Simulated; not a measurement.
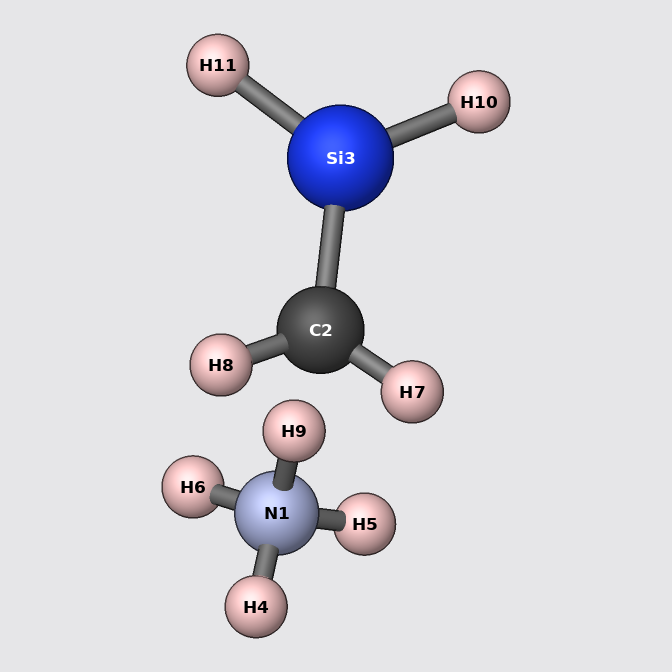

The questions are on Mulliken charges. Charge +1, singlet. The geometry was computed by an optimisation with PBE0-D4/def2-TZVP. No frequency run is at hand to confirm it as a minimum. Properties computed with RKS PBE0-D4/def2-TZVP.

List the Mulliken charges.

```
atom  value (e)
  N1      −0.38
  C2      −0.63
 Si3       0.27
  H4       0.33
  H5       0.33
  H6       0.33
  H7       0.21
  H8       0.21
  H9       0.20
 H10       0.07
 H11       0.07
```

Mulliken values depend strongly on the basis set and can even reverse the polarity of a bond.

The PBE0-D4/def2-TZVP run behind this (11 atoms in its input) took 19 s (wall time) on 2 threads of Arm Neoverse V2. The host was shared, and the program was a development build.
